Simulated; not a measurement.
# One crystal, many levels of theory: In2GaAsP2 (zincblende [001] superlattice)

What gap does each level of theory give for In2GaAsP2 (zincblende [001] superlattice), and in what time?

Method: density functionals, hybrids and G0W0, plane waves, PAW.

## Step 1: Starting point

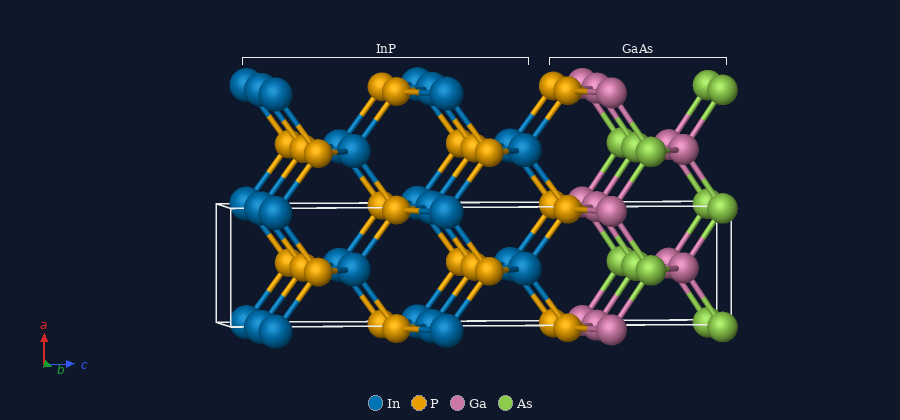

The starting structure, seen from the side, with the c axis across the page (indium blue, phosphorus orange, gallium pink, arsenic green). 2×2×1 cells are drawn. Some periodic images of atoms are drawn too.

The cell holds 12 atoms: 4 In, 4 P, 2 Ga and 2 As. Cell: a = 4.105 Å, b = 4.098 Å, c = 17.447 Å, α = 90.0°, β = 90.0°, γ = 90.0°. It derives from InP. Regions: InP, 8 atoms (4 In and 4 P); GaAs, 4 atoms (2 Ga and 2 As). The structure's axis is c.

The structure was relaxed with PBEsol. The runs that relaxed it are not among those shown.

The logs state that the PAW files were generated under PBE.

## Step 2: PBEsol on the 6×6×2 mesh

Levels along a band path and on the mesh show where this functional puts the band edges.

This step: DFT, PBEsol, plane waves, PAW; PAW set soft_1.

Input file input.yaml:

```yaml
crystal:
  lattice:
    - [4.1050956851, 0.0, 0.0]
    - [0.0, 4.0979990123, 0.0]
    - [0.0, 0.0, 17.4471179195]
  atoms:
    - { symbol: In, position: [0.0, 0.0, 0.0432998252] }
    - { symbol: P, position: [0.5, 0.0, 0.1285604049] }
    - { symbol: In, position: [0.5, 0.5, 0.214242971] }
    - { symbol: P, position: [0.0, 0.5, 0.2995325205] }
    - { symbol: In, position: [0.0, 0.0, 0.3850873542] }
    - { symbol: P, position: [0.5, 0.0, 0.4703928328] }
    - { symbol: In, position: [0.5, 0.5, 0.5558772797] }
    - { symbol: P, position: [0.0, 0.5, 0.6418374433] }
    - { symbol: Ga, position: [0.0, 0.0, 0.7146634203] }
    - { symbol: As, position: [0.5, 0.0, 0.7936238232] }
    - { symbol: Ga, position: [0.5, 0.5, 0.8728798871] }
    - { symbol: As, position: [0.0, 0.5, 0.951137708] }
kpoints:
  mp_grid: { grid: [6, 6, 2] }
  band_path:
    path:
      - [[0.0, 0.0, 0.0], [0.5, 0.0, 0.0], [0.5, 0.5, 0.0], [0.0, 0.5, 0.0], [0.0, 0.0, 0.0], [0.0, 0.0, 0.5], [0.5, 0.0, 0.5], [0.5, 0.5, 0.5], [0.0, 0.5, 0.5], [0.0, 0.0, 0.5]]
      - [[0.5, 0.0, 0.0], [0.5, 0.0, 0.5]]
      - [[0.0, 0.5, 0.0], [0.0, 0.5, 0.5]]
      - [[0.5, 0.5, 0.0], [0.5, 0.5, 0.5]]
    npoints: 10
hamiltonian:
  xc: pbesol
  pseudopotentials: { kind: paw, paw: { folder: soft_1 }, xc_functional: pbe }
scf:
  occupations: { method: fermi_dirac, width: 0.02 }
  n_extra_bands: 8
output:
  eigenvalues: true
  write_density: true
  write_potential: true
  elf: true
  volumetric_format: npy
```

Started as:

```bash
dft run input.yaml --threads 3 --pin off --max-ram 92160MiB --backend cuda --events-out ev --progress --plain --runs-dir out --devices 1 --max-vram 13GiB
```

Numbers of over 12 decimals in the logs are rounded to 6 here.

What it wrote:

```text
scf.n_extra_bands = 8 over 64 filled bands (N_el = 128.0): the run solves 72 bands
GPUs: using 1 of 1 available (devices: 1).
Engine: dft, x86_64-unknown-linux-gnu
Pseudopotentials: kind: paw
Pseudopotential: In, paw, valence charge 13, recommended cutoff 420 eV (normal), soft_1/In.paw
Pseudopotential: P, paw, valence charge 5, recommended cutoff 420 eV (normal), soft_1/P.paw
Pseudopotential: Ga, paw, valence charge 13, recommended cutoff 420 eV (normal), soft_1/Ga.paw
Pseudopotential: As, paw, valence charge 15, recommended cutoff 420 eV (normal), soft_1/As.paw
Functional definition: PBEsol
  exchange = pbesol_x
  correlation = pbesol_c
device memory: the entry about to start is reckoned to put 6.1 GiB on a device that reports 41.1 GiB free (of which the cap on the GPU budget leaves the run 13.0 GiB)
GPU FFT provider: cuFFT
GPU libraries: cuBLAS 13.8.2, cuFFT 12.4.0, cuSOLVER 12.3.4
Crystal: 12 atoms, lattice volume = 293.507 Å³
Basis set: ecut = 420 eV, 5739 PW (Γ)
Bands: 72, of which v1, the nominal top of the filled ones, is band 64 counted from 1 (63 counted from 0)
Symmetry: 4 space group operations
Space group: Pmm2 (ITA 25), of the structure as read, at distance tolerance 6.6e-5 Å
k-points: 32 of 72
Non-local potential: In, projectors of the file, l = 0: 2, l = 1: 2, l = 2: 2, l = 3: 1
Non-local potential: P, projectors of the file, l = 0: 2, l = 1: 2, l = 2: 1
Non-local potential: Ga, projectors of the file, l = 0: 2, l = 1: 2, l = 2: 3, l = 3: 1
Non-local potential: As, projectors of the file, l = 0: 2, l = 1: 2, l = 2: 3, l = 3: 1
PAW form: soft (Blöchl's): semilocal exchange-correlation on the pseudo side does not see the compensation charge
PAW frozen core: In, regenerated for the run's functional, and the local potential with it (the file was generated under x = pbe(κ = 0.804, μ = 0.219515), c = pbe(β = 0.066725))
PAW frozen core: P, regenerated for the run's functional, and the local potential with it (the file was generated under x = pbe(κ = 0.804, μ = 0.219515), c = pbe(β = 0.066725))
PAW frozen core: Ga, regenerated for the run's functional, and the local potential with it (the file was generated under x = pbe(κ = 0.804, μ = 0.219515), c = pbe(β = 0.066725))
PAW frozen core: As, regenerated for the run's functional, and the local potential with it (the file was generated under x = pbe(κ = 0.804, μ = 0.219515), c = pbe(β = 0.066725))
PAW one-centre angular grid: In, 590 points (default); XC on 64 Gauss nodes
PAW one-centre angular grid: P, 110 points (default); XC on 64 Gauss nodes
PAW one-centre angular grid: Ga, 590 points (default); XC on 64 Gauss nodes
PAW one-centre angular grid: As, 590 points (default); XC on 64 Gauss nodes
Initial density: superposition of atomic densities (chi_scale 0.1, normalization cell, long waves 7 % of neutral atoms (reshape's long-wave potential 1.07 eV rms, cloud 2.61 Å wide))
Initial wavefunctions: pseudopotential atomic-orbital guess
GPU buffer pool allocated for 108000 grid points (all kernels)
GPU transforms: local potential and band sums: pruned to the plane-wave sphere, on 27×27×120
Functional: x = pbesol(κ = 0.804, μ = 0.123457), c = pbesol(β = 0.046)
SCF iter   1: F=—  HF=-42179.411005 eV  |F-HF|=—  |Δ(HF+E_count)|=         —  Δρ=3.62e-2  dr2=1.38e1  ethr=3.10e-3  ⟨swp⟩=8.4  Hψ=10775  notcnv=0
preconditioner: auto → Kerker (q_TF=auto, 2.376 Å⁻¹)  [metal: Δε(μ)=0.041 eV  Ē_g=12.509 eV  σ=0.020 eV  W_gap=0.43  n_scr=76 (ndim 8)  ℏωp=22.5 eV  f_vac=0.000  D(μ)=3.47/eV (n_scr^D=8)]
SCF iter   2: F=—  HF=-42178.384756 eV  |F-HF|=—  |Δ(HF+E_count)|=    1.03e0  Δρ=2.26e-2  dr2=7.73e0  ethr=3.10e-3  ⟨swp⟩=2.0  Hψ=3132  notcnv=0  defer=71
preconditioner: auto → Resta (q_TF=auto, 2.376 Å⁻¹)  ε∞=4.2  [insulator: Δε(μ)=0.181 eV  Ē_g=12.690 eV  σ=0.020 eV  W_gap=0.54  n_scr=76 (ndim 8)  ℏωp=22.5 eV  f_vac=0.000  D(μ)=1.01/eV (n_scr^D=4)  ε∞_Penn≈4.2]
SCF iter   3: F=—  HF=-42177.471491 eV  |F-HF|=—  |Δ(HF+E_count)|=   9.13e-1  Δρ=8.55e-3  dr2=6.51e-1  ethr=3.10e-3  ⟨swp⟩=4.9  Hψ=6106  notcnv=0  defer=78
SCF iter   4: F=—  HF=-42177.344025 eV  |F-HF|=—  |Δ(HF+E_count)|=   1.27e-1  Δρ=3.00e-3  dr2=4.69e-2  ethr=5.09e-4  ⟨swp⟩=3.2  Hψ=5178  notcnv=0  defer=86
SCF iter   5: F=—  HF=-42177.348300 eV  |F-HF|=—  |Δ(HF+E_count)|=   4.27e-3  Δρ=1.93e-3  dr2=1.43e-2  ethr=3.66e-5  ⟨swp⟩=3.1  Hψ=4277  notcnv=0  defer=86
SCF iter   6: F=—  HF=-42177.343404 eV  |F-HF|=—  |Δ(HF+E_count)|=   4.90e-3  Δρ=4.83e-4  dr2=8.37e-4  ethr=1.12e-5  ⟨swp⟩=3.0  Hψ=4201  notcnv=0  defer=86
SCF iter   7: F=—  HF=-42177.343369 eV  |F-HF|=—  |Δ(HF+E_count)|=   3.49e-5  Δρ=1.70e-4  dr2=1.22e-4  ethr=6.54e-7  ⟨swp⟩=2.0  Hψ=4271  notcnv=0  defer=86
SCF iter   8: F=—  HF=-42177.343506 eV  |F-HF|=—  |Δ(HF+E_count)|=   1.36e-4  Δρ=6.29e-5  dr2=2.46e-5  ethr=9.55e-8  ⟨swp⟩=2.0  Hψ=4267  notcnv=0  defer=86
SCF iter   9: F=—  HF=-42177.344058 eV  |F-HF|=—  |Δ(HF+E_count)|=   5.52e-4  Δρ=2.11e-5  dr2=2.19e-6  ethr=1.92e-8  ⟨swp⟩=2.0  Hψ=4354  notcnv=0  defer=86
SCF iter  10: F=—  HF=-42177.344059 eV  |F-HF|=—  |Δ(HF+E_count)|=   1.48e-6  Δρ=7.86e-6  dr2=8.48e-7  ethr=1.71e-9  ⟨swp⟩=2.4  Hψ=3926  notcnv=0  defer=86
SCF iter  11: F=-42177.344059 eV  HF=-42177.344059 eV  |F-HF|=8.00e-9  |Δ(HF+E_count)|=   8.12e-8  Δρ=3.25e-6  dr2=5.87e-8  ethr=7.81e-11  ⟨swp⟩=12.1  Hψ=10378  notcnv=0
SCF 1 converged in 11 iterations: F = -42177.344059 eV  dr2 = 5.87e-8
[...]
device memory: the entry about to start is reckoned to put 5.2 GiB on a device that reports 41.6 GiB free (of which the cap on the GPU budget leaves the run 13.0 GiB)
NSCF: frozen V_eff on 124 k-points
SCF converged after 11 iterations
Free energy (F): -42177.344059 eV
Harris-Foulkes:  -42177.344059 eV  (|F-HF|=8.00e-9)
Internal energy: -42177.344058 eV  (E = F + TS)
E sigma→0 (E₀):  -42177.344058 eV
Entropy (-TS):   -0.000001 eV (-0.000 meV/atom)
Fermi energy:    7.407263 eV
--- Per-component energies (eV) ---
  E_band       = -877.632586
  E_kinetic    = 1569.568189
  E_local      = -16657.269941  (includes V_loc(G=0)·N_el)
  E_nonlocal   = 476.163944
  E_hartree    = 8389.515468
  E_xc         = -1119.219074
  E_vxc        = -860.268479  (∫ρ·V_xc dr)
  E_paw        = -26574.177875  (= ΣΔE_a)
  E_vpaw       = -2184.871031  (= ΣTr[D̂ρ^β])
  E_aug_tail   = 0.000114  (compensation charges beyond the density's cutoff)
  E_ewald      = -8266.711700
  E_core_change = 4.786817  (= ΣΔE_core)
  E_smearing   = -0.000001  (= −TS)
  E_closure    = -0.000000  (closes the sum)
  Σ components = -42177.344059   (vs F -42177.344059, Δ=0.00e0)
--- Band table (eV; the first three rows and the last of 32) ---
  k-point 0: bands = [... 60 lower, 6.4103, 7.0808, 7.1321, 7.2255, 7.5884, 8.5052, 8.6583, 8.9662, ... 4 higher]
  k-point 1: bands = [... 60 lower, 6.7176, 6.7638, 6.9280, 7.0918, 8.3327, 8.5777, 8.7250, 8.8016, ... 4 higher]
  k-point 2: bands = [... 60 lower, 6.3432, 6.4005, 6.6201, 7.0235, 8.7906, 8.9234, 9.1416, 9.3517, ... 4 higher]
  k-point 31: bands = [... 60 lower, 4.5254, 4.5698, 4.5731, 4.5755, 9.0287, 9.0883, 9.1866, 9.2277, ... 4 higher]
```

The job ended after 16 s (1 × NVIDIA H100 80GB HBM3 (shared by 6 runs) with 3 threads of AMD EPYC 7R13 (Zen 3), shared host; peak memory 1.2 GiB; 21 s of CPU time).

Reading the cycles: dr2 is the Hartree energy of the density residual (eV), the measure of convergence; HF is the Harris–Foulkes estimate of the energy, which meets the free energy F at convergence.

Numbers from this step:

- filled bands: 64
- gap: 0.3629 eV
- valence top at: Γ
- conduction bottom at: Γ
- least direct gap: 0.3629 eV

Over mesh and path the gap is 0.363 eV, direct, at k = Γ.

## Step 3: PBEsol+SOC on the 6×6×2 mesh

This run has two-component orbitals with spin-orbit coupling.

This step: DFT, PBEsol with spin-orbit coupling, plane waves, PAW; PAW set soft_1.

input.yaml, as its differences from that of step 2:

```diff
@@ -22,18 +22,21 @@
     path:
-      - [[0.0, 0.0, 0.0], [0.5, 0.0, 0.0], [0.5, 0.5, 0.0], [0.0, 0.5, 0.0], [0.0, 0.0, 0.0], [0.0, 0.0, 0.5], [0.5, 0.0, 0.5], [0.5, 0.5, 0.5], [0.0, 0.5, 0.5], [0.0, 0.0, 0.5]]
-      - [[0.5, 0.0, 0.0], [0.5, 0.0, 0.5]]
-      - [[0.0, 0.5, 0.0], [0.0, 0.5, 0.5]]
-      - [[0.5, 0.5, 0.0], [0.5, 0.5, 0.5]]
-    npoints: 10
+      - [0.0, 0.0, 0.0]
+      - [0.5, 0.0, 0.0]
+      - [0.5, 0.5, 0.0]
+      - [0.0, 0.5, 0.0]
+      - [0.0, 0.0, 0.5]
+      - [0.5, 0.0, 0.5]
+      - [0.5, 0.5, 0.5]
+      - [0.0, 0.5, 0.5]
+    npoints: 1
 hamiltonian:
   xc: pbesol
-  pseudopotentials: { kind: paw, paw: { folder: soft_1 }, xc_functional: pbe }
+  pseudopotentials: { kind: paw_fr, paw: { folder: soft_1 }, xc_functional: pbe }
 scf:
   occupations: { method: fermi_dirac, width: 0.02 }
-  n_extra_bands: 8
+  n_extra_bands: 16
+magnetization:
+  noncollinear: true
+  spin_orbit: true
 output:
   eigenvalues: true
-  write_density: true
-  write_potential: true
-  elf: true
-  volumetric_format: npy
```

What it wrote:

```text
[...]
GPUs: using 1 of 1 available (devices: 1).
[...]
non-collinear run that drives no moment, with spin-orbit: no starting moment large enough to seed its density (crystal.atoms[].spin), no starting occupations that ask for one, no magnetisation constraint and no magnetic field, so the semilocal B_xc is pinned to zero
[...]
GPU FFT provider: cuFFT
GPU libraries: cuBLAS 13.8.2, cuFFT 12.4.0, cuSOLVER 12.3.4
Crystal: 12 atoms, lattice volume = 293.507 Å³
Basis set: ecut = 420 eV, 5739 PW (Γ)
Bands: 144, of which v1, the nominal top of the filled ones, is band 128 counted from 1 (127 counted from 0)
Symmetry: 4 space group operations + 4 with time reversal
[...]
k-points: 32 of 72
Projection manifold: j_resolved (fully-relativistic pseudo-atomic orbitals)
[...]
GPU buffer pool allocated for 108000 grid points (all kernels)
[...]
site 7: m = (+0.0000, +0.0000, +0.0000) μB, |m| = 0.0000 μB  (R = 0.99 Å)
  site 8: m = (+0.0000, +0.0000, +0.0000) μB, |m| = 0.0000 μB  (R = 0.99 Å)
  site 9: m = (+0.0000, +0.0000, +0.0000) μB, |m| = 0.0000 μB  (R = 1.02 Å)
  site 10: m = (+0.0000, +0.0000, +0.0000) μB, |m| = 0.0000 μB  (R = 1.02 Å)
  site 11: m = (+0.0000, +0.0000, +0.0000) μB, |m| = 0.0000 μB  (R = 1.02 Å)
Free energy (F): -42185.259488 eV
[...]
Internal energy: -42185.259485 eV  (E = F + TS)
E sigma→0 (E₀):  -42185.259486 eV
Entropy (-TS):   -0.000003 eV (-0.000 meV/atom)
Fermi energy:    7.426923 eV
[...]
--- Band table (eV; the first three rows and the last of 32) ---
  k-point 0: bands = [... 124 lower, 7.1652, 7.1652, 7.2642, 7.2642, 7.5894, 7.5894, 8.5040, 8.5040, ... 12 higher]
  k-point 1: bands = [... 124 lower, 6.9263, 6.9263, 7.1023, 7.1023, 8.3312, 8.3312, 8.5775, 8.5775, ... 12 higher]
  k-point 2: bands = [... 124 lower, 6.5818, 6.6481, 7.0202, 7.0369, 8.7801, 8.7962, 8.9191, 8.9239, ... 12 higher]
  k-point 31: bands = [... 124 lower, 4.5806, 4.5806, 4.5917, 4.5917, 9.0212, 9.0212, 9.0907, 9.0907, ... 12 higher]
[key lines of the parts left out:]
SCF converged after 19 iterations
Magnetization: |M| = 0.0000 μB,  M = (+0.0000, +0.0000, +0.0000) μB
```

It took 29 s on 1 × NVIDIA H100 80GB HBM3 (shared by 6 runs) with 3 threads; peak memory 1.3 GiB; 52 s of CPU time.

This step gave:

```
gap                  : 0.3252 eV
valence top at       : Γ
conduction bottom at : Γ
least direct gap     : 0.3252 eV
```

Over mesh and listed points the gap is 0.325 eV, direct, at k = Γ. PBEsol+SOC against PBEsol: 0.325 − 0.363 = −0.038 eV, with the same mesh, set of files (read in its fully relativistic form for the spin-orbit run) and cutoff, and both edges at the same k points. The spin-orbit run sees mesh and listed points alone, so its gap is an upper bound: the coupling can move an edge off these points, the more so as this crystal has no centre of inversion, and the change over the zone, its sign included where it is small, is not known.

## Step 4: HSE06 on the 4×4×2 mesh

HSE06 mixes in a quarter of exact exchange at short range.

This step: DFT, HSE06, plane waves, PAW; PAW set soft_1.

input.yaml, as its differences from that of step 3:

```diff
@@ -19,3 +19,3 @@
 kpoints:
-  mp_grid: { grid: [6, 6, 2] }
+  mp_grid: { grid: [4, 4, 2] }
   band_path:
@@ -32,11 +32,12 @@
 hamiltonian:
-  xc: pbesol
-  pseudopotentials: { kind: paw_fr, paw: { folder: soft_1 }, xc_functional: pbe }
+  xc: hse06
+  pseudopotentials: { kind: paw, paw: { folder: soft_1 } }
 scf:
-  occupations: { method: fermi_dirac, width: 0.02 }
-  n_extra_bands: 16
-magnetization:
-  noncollinear: true
-  spin_orbit: true
+  occupations: { method: fixed }
+  n_extra_bands: 8
 output:
   eigenvalues: true
+  write_density: true
+  write_potential: true
+  elf: true
+  volumetric_format: npy
```

What it wrote:

```text
[...]
GPUs: using 1 of 1 available (devices: 1).
[...]
davidson cushion auto → on  (no smearing: the cushion is to keep the highest requested band from converging to the state above it; pin scf.eigensolver.cushion to override)
[...]
GPU FFT provider: cuFFT
GPU libraries: cuBLAS 13.8.2, cuFFT 12.4.0, cuSOLVER 12.3.4
Crystal: 12 atoms, lattice volume = 293.507 Å³
Basis set: ecut = 420 eV, 5739 PW (Γ)
[...]
E sigma→0 (E₀):  -42717.251228 eV
Fermi energy:    6.941163 eV
[...]
--- Band table (eV; the first three rows and the last of 18) ---
  k-point 0: bands = [... 60 lower, 6.0630, 6.8059, 6.8315, 6.9412, 8.1924, 8.9689, 9.1327, 9.4238, ... 4 higher]
  k-point 1: bands = [... 60 lower, 6.3811, 6.4360, 6.6262, 6.8125, 8.8163, 9.0374, 9.1981, 9.2899, ... 4 higher]
  k-point 2: bands = [... 60 lower, 5.9985, 6.0433, 6.1920, 6.5512, 9.1990, 9.3748, 9.6895, 9.9219, ... 4 higher]
  k-point 17: bands = [... 60 lower, 4.0478, 4.0916, 4.0955, 4.1121, 9.4611, 9.5294, 9.6287, 9.6759, ... 4 higher]
[key lines of the parts left out:]
Free energy (F): -42717.251228 eV
```

Elapsed: 83 s, on 1 × NVIDIA H100 80GB HBM3 (shared by 6 runs) with 3 threads; peak memory 2 GiB; 2.5 min of CPU time.

Numbers from this step:

| Quantity | Value |
| --- | --- |
| gap | 1.251 eV |
| valence top at | Γ |
| conduction bottom at | Γ |
| least direct gap | 1.251 eV |
| exact-exchange fraction | 0.25 |

Over mesh and listed points the gap is 1.251 eV, direct, at k = Γ. HSE06 against PBEsol: 1.251 − 0.363 = +0.888 eV. The runs also differ in mesh (6×6×2 and 4×4×2), so how much of this comes from the functional alone is not known. The program's warnings for this run: metallic iterate.

(Continued in part 2 of 2.)

[Paths, hosts, dates, memory and timing lines, banners, echoed tables and standing remarks are left out of the program output.]

[Logs are printed without paths, hosts, clocks, repeated set-up lines and the standing remarks that a program may print on its own settings, such as how far it seeks lower states.]

[Runs of the session that timed out or met a known fault of the program may be left out.]

[Cells called generated may have been cut or substituted from an entry of the Crystallography Open Database or the Materials Project.]

[Hosts, paths, dates, database ids (printed as entryN), source tags and the programs' standing remarks are cut or masked in the printed files.]

[Where an RPA ε∞ is given, it is that of the G0W0 mesh and is not shown converged in it. Names of k-points follow the symmetry that the program found, which can be lower than the space group named. Band edges on a path are those of the sampled points; other points can move an edge, and change direct to indirect where valleys lie close.]

[Hybrid gaps are those of their k-mesh and are not shown converged in it.]
